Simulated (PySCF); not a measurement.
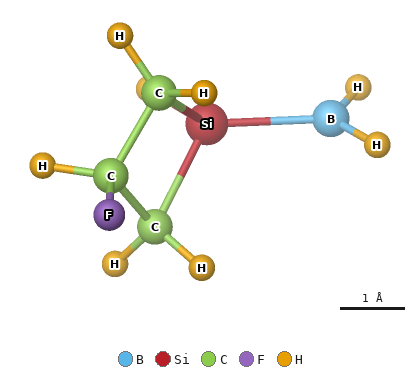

The input geometry (ball-and-stick view, seen at a tilt).

# Geometry relaxation of C3H8BFSi

The run: geometry relaxation of C3H8BFSi. Method and program: PBE0-D3(BJ)/def2-SVP geometry optimisation, gas phase (PySCF 2.14.0).

It belongs to a series of runs on one base structure; here: CH2 inserted into a C-Si bond.

Output:
```
step   0  E = -532.58808221  max force = 0.037140
step   1  E = -532.59755616  max force = 0.006002
step   2  E = -532.59795159  max force = 0.001920
step   3  E = -532.59816478  max force = 0.001647
step   4  E = -532.59830296  max force = 0.002323
step   5  E = -532.59838886  max force = 0.001401
step   6  E = -532.59841821  max force = 0.000789
step   7  E = -532.59843118  max force = 0.000413
optimisation converged
```

Trajectory as extended XYZ (Å, eV, eV/Å), 8 frames, from step=0 to step=7:
```
14
Properties=species:S:1:pos:R:3:forces:R:3 step=0 energy=-14492.45989
B     2.4704    0.2255    0.5995   -0.6166   1.4928  -0.1041
Si    0.6190    0.7640    0.1779   -1.2795  -0.2670  -0.3707
C    -0.3226   -0.0842   -1.2946    1.1644  -0.0620   0.1956
C    -1.4543   -0.3842   -0.3767   -1.7803  -0.4716   0.1673
F    -2.0030   -1.6645   -0.5666    0.4041   0.4892   0.1310
C    -0.8434   -0.1878    0.9926   -0.2113   0.5414   0.3843
H     3.2648    1.0575    0.8465    0.6338   0.5077   0.2089
H     2.8091   -0.8602    0.6044    0.4686  -1.9098  -0.0041
H     0.2352    2.2020    0.1742    0.2860   0.2282   0.0501
H     0.1652   -1.0137   -1.5907    0.2151  -0.3010  -0.0852
H    -0.5676    0.4816   -2.1678   -0.1676   0.5219  -0.9537
H    -2.3200    0.2980   -0.5291    0.3694   0.0398   0.0084
H    -0.5652   -1.1460    1.3896    0.4446  -0.8795   0.3457
H    -1.4948    0.2971    1.7331    0.0694   0.0698   0.0264
14
Properties=species:S:1:pos:R:3:forces:R:3 step=1 energy=-14492.71769
B     2.4540    0.2967    0.5977    0.0711  -0.3086  -0.0039
Si    0.5500    0.7594    0.1736   -0.0524  -0.0961  -0.0546
C    -0.3058   -0.1163   -1.3072   -0.1084   0.1700  -0.0850
C    -1.5048   -0.3582   -0.3753    0.2568   0.0231  -0.0820
F    -2.1579   -1.5449   -0.6049   -0.0311   0.0335   0.0276
C    -0.8501   -0.2540    1.0077   -0.0974  -0.0605   0.1315
H     3.2850    1.1274    0.8646    0.0641   0.0469   0.0193
H     2.8039   -0.8702    0.5917   -0.0643   0.1862  -0.0008
H     0.2868    2.2342    0.1979   -0.0922  -0.0481  -0.0130
H     0.1840   -1.0731   -1.5477    0.0493   0.0037   0.0724
H    -0.5246    0.4250   -2.2421    0.0417  -0.1167   0.0717
H    -2.2363    0.4550   -0.5018   -0.1244   0.0641  -0.0123
H    -0.5114   -1.2512    1.3402    0.1169   0.1051  -0.1053
H    -1.4715    0.1804    1.8015   -0.0296  -0.0025   0.0343
14
Properties=species:S:1:pos:R:3:forces:R:3 step=2 energy=-14492.72845
B     2.4510    0.2863    0.5976    0.0194  -0.0738  -0.0011
Si    0.5445    0.7612    0.1723    0.0654   0.0073   0.0027
C    -0.3041   -0.1109   -1.3072   -0.0615   0.0807  -0.0242
C    -1.5026   -0.3490   -0.3770    0.0793   0.0195  -0.0246
F    -2.1561   -1.5356   -0.6032   -0.0535  -0.0290  -0.0093
C    -0.8507   -0.2496    1.0083   -0.0987   0.0387   0.0853
H     3.2947    1.1077    0.8680   -0.0001   0.0043   0.0017
H     2.7876   -0.8774    0.5880   -0.0254   0.0312  -0.0028
H     0.2666    2.2314    0.1961   -0.0479  -0.0062  -0.0094
H     0.1944   -1.0670   -1.5324    0.0137  -0.0114   0.0569
H    -0.5173    0.4174   -2.2467    0.0179  -0.0506  -0.0108
H    -2.2438    0.4609   -0.5043    0.0191   0.0103   0.0096
H    -0.4895   -1.2403    1.3283    0.0642   0.0096  -0.0711
H    -1.4733    0.1753    1.8081    0.0081  -0.0307  -0.0029
14
Properties=species:S:1:pos:R:3:forces:R:3 step=3 energy=-14492.73425
B     2.4458    0.2746    0.5982   -0.0133   0.0847   0.0038
Si    0.5422    0.7682    0.1726    0.0787   0.0647   0.0282
C    -0.3015   -0.1058   -1.3050   -0.0202  -0.0077   0.0121
C    -1.5013   -0.3363   -0.3787   -0.0353  -0.0192   0.0230
F    -2.1643   -1.5196   -0.6058   -0.0271  -0.0008  -0.0168
C    -0.8504   -0.2452    1.0077   -0.0485   0.0513  -0.0085
H     3.3008    1.0849    0.8722   -0.0221  -0.0188  -0.0054
H     2.7642   -0.8897    0.5843    0.0016  -0.0663  -0.0042
H     0.2501    2.2354    0.1946   -0.0038   0.0047  -0.0049
H     0.2010   -1.0655   -1.5057    0.0025  -0.0114   0.0287
H    -0.5053    0.4038   -2.2546    0.0005  -0.0108  -0.0503
H    -2.2413    0.4762   -0.5043    0.0586   0.0057   0.0111
H    -0.4666   -1.2334    1.3041    0.0183  -0.0372  -0.0195
H    -1.4719    0.1629    1.8162    0.0101  -0.0390   0.0028
14
Properties=species:S:1:pos:R:3:forces:R:3 step=4 energy=-14492.73802
B     2.4402    0.2666    0.6002   -0.0158   0.1195   0.0068
Si    0.5422    0.7769    0.1738    0.0411   0.0565   0.0273
C    -0.2981   -0.1048   -1.3017    0.0057  -0.0357   0.0197
C    -1.5020   -0.3191   -0.3801   -0.0755  -0.0591   0.0384
F    -2.1848   -1.4916   -0.6123   -0.0091   0.0236  -0.0127
C    -0.8490   -0.2445    1.0053    0.0030   0.0472  -0.0666
H     3.3076    1.0620    0.8781   -0.0240  -0.0183  -0.0062
H     2.7382   -0.9022    0.5816    0.0104  -0.0838  -0.0038
H     0.2401    2.2420    0.1930    0.0179   0.0073  -0.0012
H     0.2038   -1.0708   -1.4746   -0.0022  -0.0026   0.0083
H    -0.4904    0.3836   -2.2643   -0.0044   0.0057  -0.0471
H    -2.2302    0.5044   -0.5022    0.0611   0.0131   0.0087
H    -0.4483   -1.2343    1.2738   -0.0143  -0.0384   0.0137
H    -1.4679    0.1422    1.8253    0.0062  -0.0351   0.0147
14
Properties=species:S:1:pos:R:3:forces:R:3 step=5 energy=-14492.74035
B     2.4357    0.2598    0.6035   -0.0058   0.0720   0.0055
Si    0.5442    0.7831    0.1753   -0.0065   0.0048   0.0106
C    -0.2945   -0.1083   -1.2982    0.0124  -0.0241   0.0072
C    -1.5043   -0.2984   -0.3815   -0.0642  -0.0709   0.0237
F    -2.2191   -1.4505   -0.6220    0.0081   0.0331  -0.0019
C    -0.8469   -0.2478    1.0009    0.0298   0.0341  -0.0681
H     3.3121    1.0427    0.8850   -0.0096  -0.0088  -0.0022
H     2.7160   -0.9151    0.5808    0.0098  -0.0412  -0.0007
H     0.2373    2.2470    0.1917    0.0198   0.0052   0.0016
H     0.2021   -1.0817   -1.4437    0.0002   0.0044  -0.0045
H    -0.4734    0.3597   -2.2742   -0.0046   0.0102  -0.0188
H    -2.2088    0.5456   -0.4977    0.0347   0.0190   0.0035
H    -0.4381   -1.2422    1.2417   -0.0246  -0.0178   0.0271
H    -1.4609    0.1164    1.8342    0.0006  -0.0199   0.0169
14
Properties=species:S:1:pos:R:3:forces:R:3 step=6 energy=-14492.74115
B     2.4364    0.2592    0.6055   -0.0002   0.0153   0.0019
Si    0.5460    0.7810    0.1756   -0.0164  -0.0212  -0.0014
C    -0.2939   -0.1122   -1.2979    0.0039  -0.0034  -0.0043
C    -1.5064   -0.2918   -0.3821   -0.0233  -0.0406   0.0042
F    -2.2372   -1.4320   -0.6264    0.0079   0.0222   0.0029
C    -0.8466   -0.2510    0.9986    0.0172   0.0171  -0.0277
H     3.3122    1.0416    0.8879    0.0000  -0.0006   0.0009
H     2.7162   -0.9175    0.5829    0.0054  -0.0030   0.0011
H     0.2418    2.2454    0.1914    0.0080   0.0020   0.0013
H     0.1988   -1.0884   -1.4385    0.0027   0.0032  -0.0019
H    -0.4688    0.3528   -2.2768   -0.0018   0.0041   0.0008
H    -2.1963    0.5643   -0.4954    0.0091   0.0132   0.0003
H    -0.4427   -1.2491    1.2349   -0.0112  -0.0015   0.0132
H    -1.4581    0.1082    1.8361   -0.0014  -0.0068   0.0085
14
Properties=species:S:1:pos:R:3:forces:R:3 step=7 energy=-14492.74150
B     2.4386    0.2594    0.6071    0.0001  -0.0094  -0.0004
Si    0.5473    0.7761    0.1754   -0.0072  -0.0212  -0.0049
C    -0.2942   -0.1152   -1.2989   -0.0028   0.0065  -0.0059
C    -1.5077   -0.2903   -0.3827    0.0039  -0.0069  -0.0056
F    -2.2462   -1.4242   -0.6282    0.0015   0.0061   0.0026
C    -0.8472   -0.2531    0.9976    0.0001   0.0042   0.0040
H     3.3102    1.0461    0.8895    0.0036   0.0013   0.0020
H     2.7239   -0.9167    0.5859    0.0024   0.0115   0.0015
H     0.2465    2.2414    0.1914   -0.0007   0.0000   0.0001
H     0.1961   -1.0922   -1.4414    0.0019   0.0002   0.0021
H    -0.4682    0.3523   -2.2769    0.0006  -0.0011   0.0059
H    -2.1899    0.5722   -0.4950   -0.0032   0.0045  -0.0007
H    -0.4498   -1.2532    1.2365    0.0013   0.0037  -0.0013
H    -1.4577    0.1077    1.8355   -0.0013   0.0007   0.0006
```

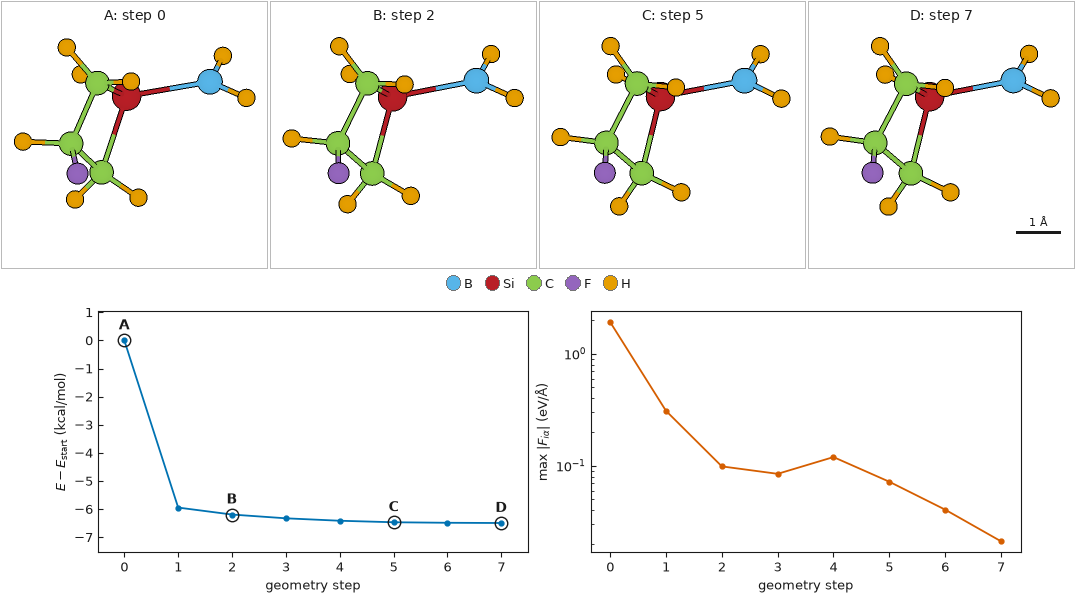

Frames of the relaxation (ball-and-stick view, seen at a tilt) above the curves, on which the letters mark them (steps are counted from 0).

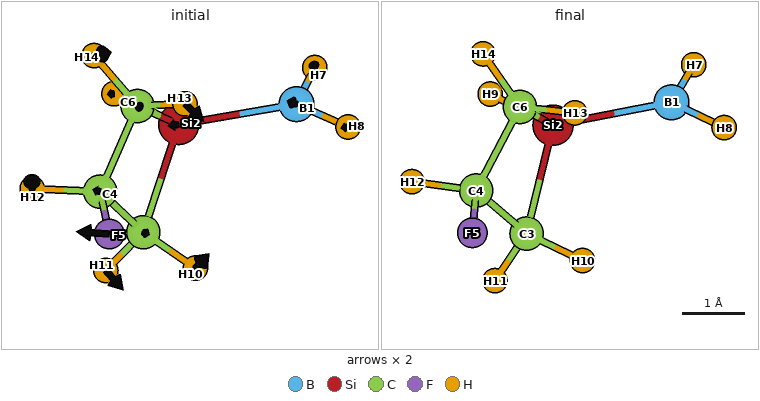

Before (left) and after (right) the relaxation, at one scale (ball-and-stick view, seen at a tilt). The black arrows give the displacements, magnified 2 times. After 7 geometry steps the energy has fallen by 6.49 kcal/mol. The largest force component goes from 1.9 to 0.021 eV/Å. The largest move after the best rigid fit is that of F5, 0.28 Å. By element the largest moves are F 0.28 Å, H 0.25 Å, B 0.10 Å, Si 0.09 Å, C 0.07 Å. Among the contacts that change: B1–H8 1.137 → 1.210 Å, C3–C4 1.488 → 1.531 Å, B1–Si2 1.974 → 2.008 Å, B1–H7 1.177 → 1.208 Å. Among the angles that change: C6–Si2–H9 106.4° → 112.0°, Si2–B1–H7 119.0° → 124.2°, Si2–C6–H13 113.6° → 108.5°. (Atoms are counted from 1 in the order of the input.)

This output came from the following input.

The input:
```
{"job": {"xc": "PBE0", "basis": "def2-SVP", "d3": "d3bj", "grid": 1, "shake": 0.01, "kind": "geom"}, "charge": 0, "multiplicity": 1}
B      2.470430     0.225500     0.599480
Si     0.619020     0.764030     0.177890
C     -0.322570    -0.084190    -1.294570
C     -1.454330    -0.384250    -0.376730
F     -2.003020    -1.664550    -0.566570
C     -0.843390    -0.187760     0.992600
H      3.264780     1.057470     0.846470
H      2.809060    -0.860240     0.604410
H      0.235230     2.201980     0.174220
H      0.165160    -1.013720    -1.590710
H     -0.567580     0.481620    -2.167810
H     -2.320000     0.297970    -0.529110
H     -0.565150    -1.145990     1.389610
H     -1.494780     0.297060     1.733060
```

The first line tells a small driver script what to run in PySCF; the rest is the geometry in Å.

Launched with:
```bash
OMP_NUM_THREADS=1 python <driver script> task.json out
```

Key numbers:

- outcome: converged
- total energy: −532.598431 hartree
- dipole moment: 1.62 D
- point group: Cs
- hardware: 1 CPU thread, shared host
- wall time: 52 s
- peak memory: 0.51 GiB

Hardware: one thread of Intel Xeon Platinum 8488C. The machine was shared with other jobs.
